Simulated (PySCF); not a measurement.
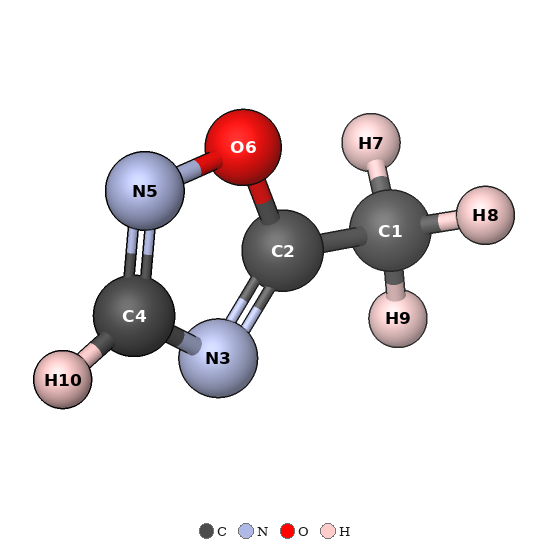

The geometry was computed by an optimisation with PBE0-D3(BJ)/def2-SVP. No frequency run is at hand to confirm it as a minimum. Properties computed with B3LYP/pcJ-1 indirect spin-spin coupling, non-relativistic, gas phase (PySCF 2.14.0). Isotopes: 13C, 1H, 15N, 17O.

Give the spin–spin coupling constants of these pairs, with the number of bonds between them: N3/C4, C1/N3, C2/N5, N3/O6, N3/N5, C1/N5, N3/H8.

```json
{"pair": "N3, C4", "bonds apart": "1", "J (Hz)": "6.3"}
{"pair": "C1, N3", "bonds apart": "2", "J (Hz)": "−8.5"}
{"pair": "C2, N5", "bonds apart": "2", "J (Hz)": "1.4"}
{"pair": "N3, O6", "bonds apart": "2", "J (Hz)": "−4.0"}
{"pair": "N3, N5", "bonds apart": "2", "J (Hz)": "−0.9"}
{"pair": "C1, N5", "bonds apart": "3", "J (Hz)": "0.9"}
{"pair": "N3, H8", "bonds apart": "3", "J (Hz)": "−1.7"}
```

Run time: the B3LYP/pcJ-1 indirect spin-spin coupling run behind this (10 atoms in its input) took 20 s of wall time on one thread of Arm Neoverse V1, with a peak memory of 0.86 GiB. The host was shared, so the time is rough.
